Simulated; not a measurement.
System: the Fm²⁺ ion, configuration [Xe] 4f14 5d10 5f12 6s1.75 6p6 6d0.25 (5f: 7 up, 5 down, 6s: 1 up, 0.75 down, 6d: 0.25 up, 0 down). The calculation used the in-house radial solver at this level: scalar-relativistic Kohn-Sham, exchange-only LDA, spin-polarised, spherical densities, point nucleus.

```
Z 100
configuration [Xe] 4f14 5d10 5f12 6s1.75 6p6 6d0.25
relativity scalar-relativistic
functional lda,
spin polarised
nucleus point
c 137.035999084
```

The run was one of a batch (task.json lists them), launched with:
```bash
python run_ks.py task.json out
```

Wanted: the screened charge −r V(r) of the Kohn-Sham potential of spin up.

Close to the nucleus it reaches 99.6, near the nuclear charge 100. It falls through 51, midway between the nuclear and the ionic charge, at r = 0.14 bohr, and stands at 2.04 at the end of the plot (r = 9.0 bohr); the net charge is +2. The exact potential would level off one unit above the net charge.

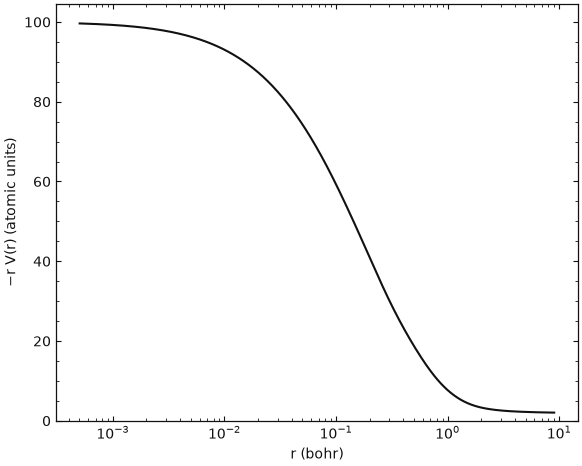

The run behind this took 0.5 s (wall time) on one thread (processor not recorded).
